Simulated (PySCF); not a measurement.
```xyz
17
charge 0, multiplicity 1
C     2.6669   -0.0516   -0.0955
O     1.5503   -0.0363    0.7609
C     0.3168   -0.2238    0.1017
C    -0.3760    1.0785   -0.2289
C    -1.6342    1.0763    0.1857
Cl   -2.7790    2.3345    0.0258
C    -2.0292   -0.2380    0.8102
F    -2.8020   -0.9679   -0.0791
C    -0.6867   -0.9377    1.0302
H     3.5263    0.2303    0.5089
H     2.5603    0.6572   -0.9236
H     2.8259   -1.0561   -0.5070
H     0.4793   -0.8045   -0.8187
H     0.1358    1.8909   -0.7108
H    -2.6420   -0.1320    1.7106
H    -0.7680   -2.0001    0.8120
H    -0.3514   -0.8077    2.0572
```

Geometry: an image of a reaction path computed with GFN2-xTB, not a minimum.

Work out the structure from the coordinates.

The molecule is C6H8ClFO. SMILES: `CO[C@@H]1C=C(Cl)[C@@H](F)C1`. Independent rings (smallest set): 1 of 5 members. Among its groups: ether, alkene, C–F bond, C–Cl bond. Coordination: 4 C tetrahedral; 1 O bent; 2 C trigonal planar.

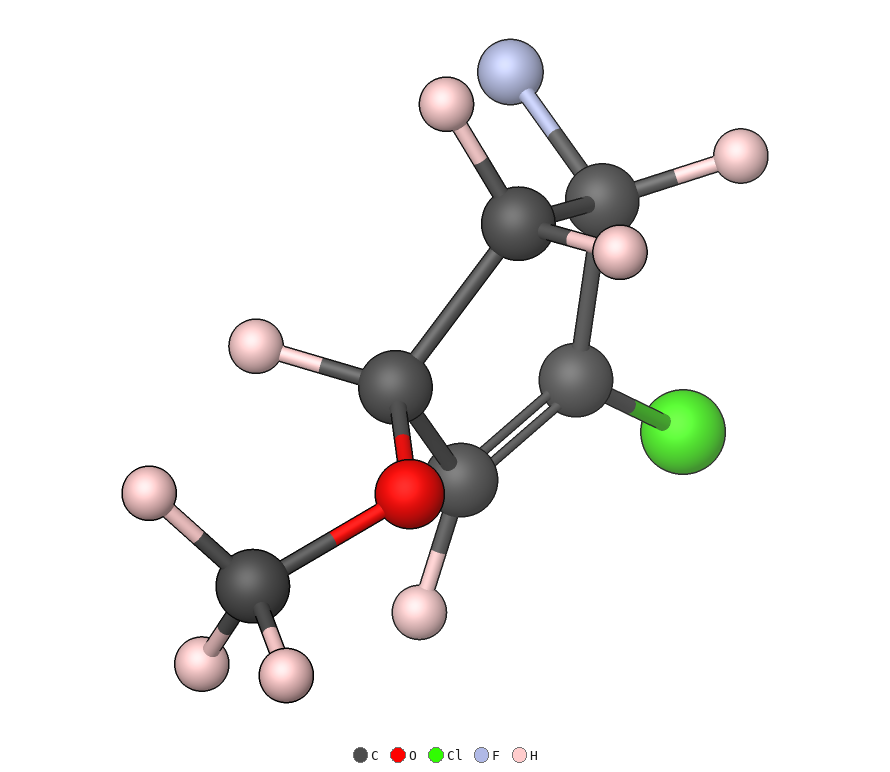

Time and hardware: the PBE0/pcSseg-1 NMR shielding run behind this (17 atoms in its input) took 30 s of wall time on one thread of Intel Xeon at 2.6 GHz, with a peak memory of 0.91 GiB. The host was shared with other jobs, which can slow a run.
